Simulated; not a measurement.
# NaF seen along its three axes

NaF, hexagonal, space group P6₃/mmc (No. 194), with a = 3.892 Å and c = 4.585 Å. This is the relaxed structure, by PBEsol.

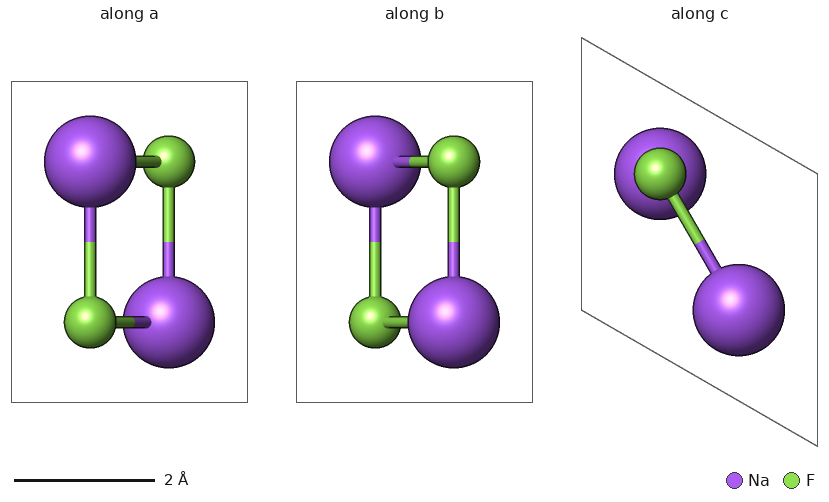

Down c the outline of the cell is a rhombus with angles of 60° and 120°, 3.89 Å on a side. The other two views show the cell's height c = 4.58 Å.

Atoms that lie behind one another merge in such a view: the 4 balls drawn show at 4 places down a, 4 places down b and 2 places down c.

This arrangement was built for the calculation; it isn't taken from a measured crystal.

Measured cost: 2.7 s on 4 threads of Arm Neoverse N1, shared host (cell relaxation, PBEsol, NaF, 4 atoms, k-mesh 6×6×4, cutoff 420 eV).
